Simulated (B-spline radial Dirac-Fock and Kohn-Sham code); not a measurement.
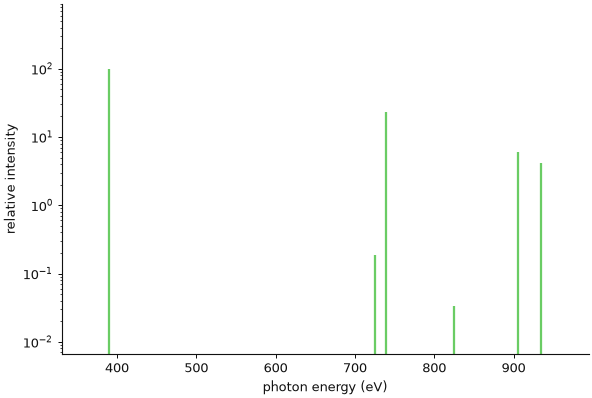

X-ray emission lines that fill an N2 (4p1/2) hole, as sticks, on a logarithmic intensity axis. Multiplet splitting by the open shell is left out. The figure is for Rn⁺ in the configuration [Xe] 4f14 5d10 6s2 6p5. Level of theory: independent-particle rates on relativistic LDA orbitals of the hole state (multipoles to L = 3), energies from Dirac–Fock ΔSCF; calculated with a B-spline radial code. Widths ruled by Coster–Kronig decay come out up to twice the measured ones in this model.

Summarise the result.

The strongest line is N2-N4 at 389.8 eV with 75.0 % of the photons, then N2-O1 at 739.0 eV (17 %), N2-O4 at 905.9 eV (4.5 %), N2-P1 at 934.8 eV (3.1 %), N2-N6 at 724.9 eV (0.14 %). The hole has a width of 13.3 eV and a fluorescence yield of 3.69 × 10⁻⁴.
